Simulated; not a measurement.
A series of calculations on CH7SSi

**1. Relaxation**

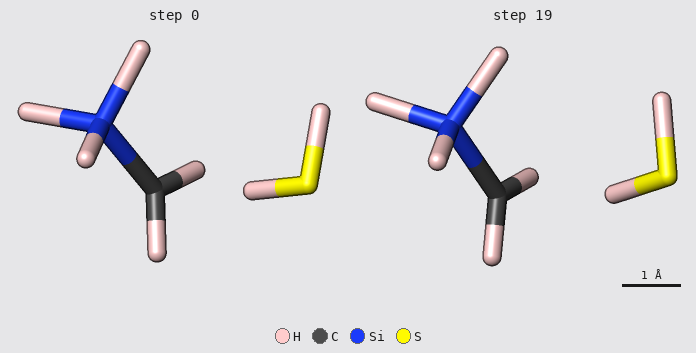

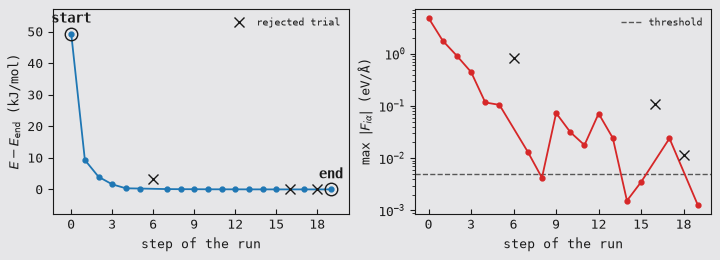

First and last geometry of a relaxation of CH₇SSi (multiplicity 2) (started from a transition state, displaced along its imaginary mode), with the history of the run. A stick model, seen from a free direction.

These are results of UKS PBE0-D4/def2-TZVP, not measurements. (force threshold 0.005 eV/Å; at most 200 steps)

Question: Read the history and describe the run.

Answer: It converged. The energy falls by 49.4 kJ/mol in 16 accepted moves (19 points after the start). Largest force component: 4.8 eV/Å at the start, 0.0013 eV/Å at the end. The line search rejected the trial steps at points 6, 16, 18 of the run, counted from 0. The forces were under the threshold at step 8 (counted from 0), but the run went on from there. The largest move after the best rigid fit is that of an H atom, 0.40 Å. By element the largest moves are H 0.40 Å, S 0.31 Å, C 0.15 Å, Si 0.06 Å. Near-neighbour distances that change, for instance: H–S 1.193 → 1.347 Å, C–H 1.107 → 1.086 Å, C–Si 1.839 → 1.844 Å. Among the angles between lasting bonds that change: C–Si–H 104.8° → 110.5°, C–Si–H 112.2° → 110.1°. The run took roughly 3 core-minutes on a shared host.

```tsv
step	E − E(0), kJ/mol	largest force component, eV/Å	note
0	0.00	4.8280	
1	-40.03	1.7780	
2	-45.36	0.9114	
3	-47.75	0.4465	
4	-49.01	0.1169	
5	-49.08	0.1051	
6	-46.10	0.8328	rejected
7	-49.25	0.0133	
8	-49.29	0.0042	
9	-49.29	0.0733	
10	-49.32	0.0316	
11	-49.33	0.0178	
12	-49.33	0.0716	
13	-49.34	0.0244	
14	-49.35	0.0015	
15	-49.35	0.0035	
16	-49.33	0.1083	rejected
17	-49.36	0.0240	
18	-49.35	0.0118	rejected
19	-49.36	0.0013
```

**2. Relaxation**

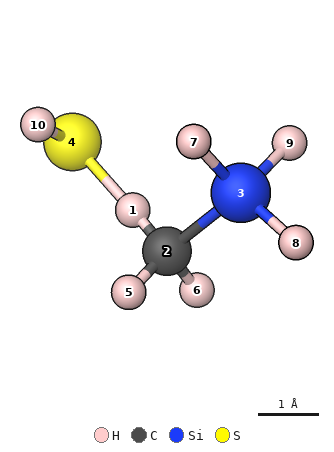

Starting structure of CH7SSi (multiplicity 2) (started from a transition state, displaced along its imaginary mode). Style: ball-and-stick. Shown at a tilt.

Computed with an electronic-structure code, UKS PBE0-D4/def2-TZVP.

Input file:
```yaml
crystal:
  periodic: [false, false, false]
  atoms:
    - {symbol: H, position_ang: [-0.890066, -0.046877, -0.595046]}
    - {symbol: C, position_ang: [-0.627066, 0.596492, 0.143626]}
    - {symbol: Si, position_ang: [0.942872, -0.117893, 0.934072]}
    - {symbol: S, position_ang: [-1.320823, -1.089466, -1.875064]}
    - {symbol: H, position_ang: [-0.473234, 1.625993, -0.273786]}
    - {symbol: H, position_ang: [-1.474570, 0.689938, 0.872187]}
    - {symbol: H, position_ang: [1.956323, -0.245339, -0.141504]}
    - {symbol: H, position_ang: [1.533658, 0.710721, 2.030804]}
    - {symbol: H, position_ang: [0.608526, -1.451950, 1.486555]}
    - {symbol: H, position_ang: [-0.255420, -0.671620, -2.581942]}
basis:
  gaussian: {orbitals: def2-TZVP}
magnetization: {spin_polarized: true, initial_magnetization: 1}
hamiltonian: {xc: pbe0, dispersion: d4}
relax: {f_tol: 0.005, max_steps: 200}
```

What does the optimiser find from here?

H10 moves most after the best rigid fit: 1.74 Å. By element the largest moves are H 1.74 Å, S 1.07 Å, C 0.66 Å, Si 0.51 Å. Some distances before and after: H1–S4 1.706 → 3.401 Å, C2–S4 2.720 → 3.819 Å, Si3–S4 3.736 → 3.294 Å, H1–C2 1.014 → 1.091 Å. Bonds break: H1–S4 (1.71 → 3.40 Å). Among the angles between lasting bonds that change: C2–Si3–H7 107.2° → 112.1°, H1–C2–Si3 106.2° → 110.2°, C2–Si3–H8 115.1° → 111.6°. The energy falls by 73.0 kJ/mol in 30 accepted moves (33 points after the start). The largest force component goes from 4.3 to 0.0021 eV/Å. The line search rejected the trial steps at points 27, 29, 32 of the run, counted from 0.

History of the run:

```
step  E − E(0), kJ/mol  largest force component, eV/Å      note
   0              0.00                         4.3470          
   1            -47.94                         1.0060          
   2            -57.99                         0.3521          
   3            -63.11                         0.1827          
   4            -64.76                         0.1661          
   5            -65.31                         0.1605          
   6            -65.53                         0.2260          
   7            -66.52                         0.1535          
   8            -66.75                         0.0886          
   9            -66.93                         0.0300          
  10            -67.37                         0.1119          
  11            -67.65                         0.1647          
  12            -68.02                         0.1108          
  14            -68.57                         0.0743          
  15            -68.74                         0.1268          
  16            -68.94                         0.1194          
  17            -69.18                         0.1831          
  18            -69.50                         0.1805          
  20            -70.60                         0.2678          
  21            -71.75                         0.2455          
  22            -72.23                         0.2666          
  23            -72.68                         0.1364          
  25            -72.90                         0.1110          
  26            -72.91                         0.1056          
  27            -69.24                         1.1360  rejected
  28            -72.96                         0.0063          
  29            -72.96                         0.0931  rejected
  31            -72.98                         0.0261          
  32            -72.98                         0.0228  rejected
  33            -72.98                         0.0021
```

The structure at the end:

```xyz
10

H    -1.1708    1.1840   -0.5315
C    -0.7126    1.1675    0.4590
Si    0.7167   -0.0283    0.4876
S    -0.7932   -1.9953   -1.6800
H    -0.3746    2.1772    0.7037
H    -1.4743    0.8779    1.1861
H     1.7524    0.3142   -0.5214
H     1.3565   -0.0869    1.8311
H     0.2332   -1.4311    0.1754
H     0.4669   -2.1792   -2.1100
```

After the run, drawn alike:

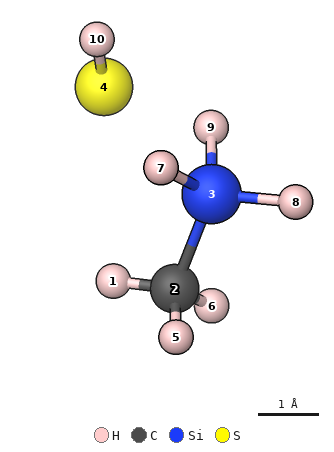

**3. Reaction**

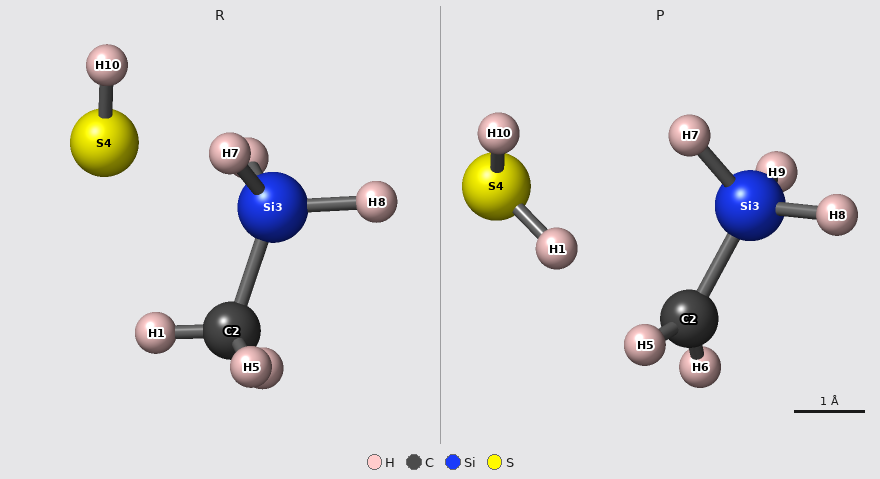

Reactant (R) and product (P) of one elementary step of CH₇SSi (multiplicity 2). The picture is a ball-and-stick view, seen at a tilt.

Stationary points at PBE0-D4/def2-TZVP, single-point energies with CCSD(T)/CBS, CAM-B3LYP-D4, RPA@PBE, B2PLYP, B3LYP-D4, wB97X-V (def2-TZVPP where no basis is named). The energies are electronic, without zero-point or thermal terms, and both ends are the minima reached downhill from the saddle, with any fragments still in contact. CCSD(T)/CBS stands for a frozen-core estimate: MP2 correlation extrapolated from def2-TZVPP and def2-QZVPP, CCSD(T) minus MP2 from the smaller set.

R:
```xyz
10

H    -1.1799    1.1736   -0.5343
C    -0.7192    1.1650    0.4551
Si    0.7180   -0.0212    0.4860
S    -0.7840   -2.0086   -1.6685
H    -0.3873    2.1780    0.6941
H    -1.4772    0.8738    1.1854
H     1.7490    0.3233   -0.5272
H     1.3614   -0.0691    1.8282
H     0.2431   -1.4287    0.1817
H     0.4763   -2.1862   -2.1006
```

P:
```xyz
10

H    -1.2256   -0.3857   -1.2158
C    -0.5420    1.0053    0.6499
Si    0.9393   -0.0440    0.9741
S    -1.2485   -1.3185   -2.1878
H    -0.5062    1.8847    0.0138
H    -1.4916    0.8467    1.1516
H     1.7580   -0.1675   -0.2618
H     1.7981    0.5745    2.0251
H     0.5258   -1.3922    1.4379
H    -0.0072   -1.0034   -2.5871
```

Question: What is the transition state like, and how high is the barrier?

Answer: Counted by bonded pieces, R holds CH₆Si + SH and P holds CH₅Si + H₂S. From R over the saddle to P, a bond forms: H1–S4 (3.40 → 1.45 → 1.35 Å). A bond breaks: H1–C2 (1.09 → 1.58 → 2.43 Å). The saddle has one imaginary mode, 554i cm⁻¹. With CCSD(T)/CBS the barrier is 69.4 kJ/mol from R and 20.8 kJ/mol from P, and P lies 48.6 kJ/mol above R. By Pauling bond orders of the changing bonds the saddle lies closer to P, the higher end, as Hammond's postulate suggests.

```csv
level,barrier from R (kJ/mol),barrier from P (kJ/mol),P less R (kJ/mol)
CCSD(T)/CBS,69.4,20.8,48.6
CAM-B3LYP-D4,70.0,16.9,53.1
RPA@PBE,71.5,22.2,49.3
B2PLYP,69.5,17.6,51.9
B3LYP-D4,64.8,10.8,54.0
wB97X-V,71.5,18.5,52.9
```

Against CCSD(T)/CBS, B2PLYP comes closest on the barrier from R (+0.1 kJ/mol) and B3LYP-D4 misses most (−4.6 kJ/mol).

Saddle geometry:

```xyz
10

H    -0.9840   -0.2388   -0.8056
C    -0.5599    0.7617    0.3375
Si    0.9583   -0.1017    0.9604
S    -1.3184   -1.1156   -1.9096
H    -0.4751    1.6585   -0.2712
H    -1.4927    0.7071    0.8942
H     1.9443   -0.2356   -0.1422
H     1.5831    0.6916    2.0573
H     0.5996   -1.4423    1.4850
H    -0.2548   -0.6850   -2.6059
```

The saddle point in the same view, with dashed sticks for the bonds that form or break:

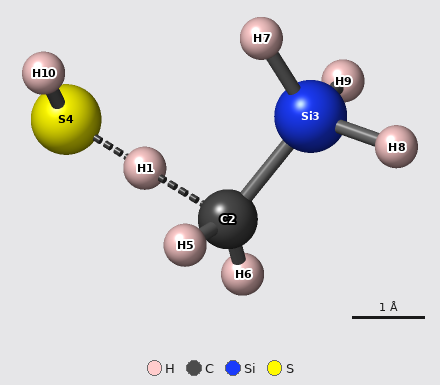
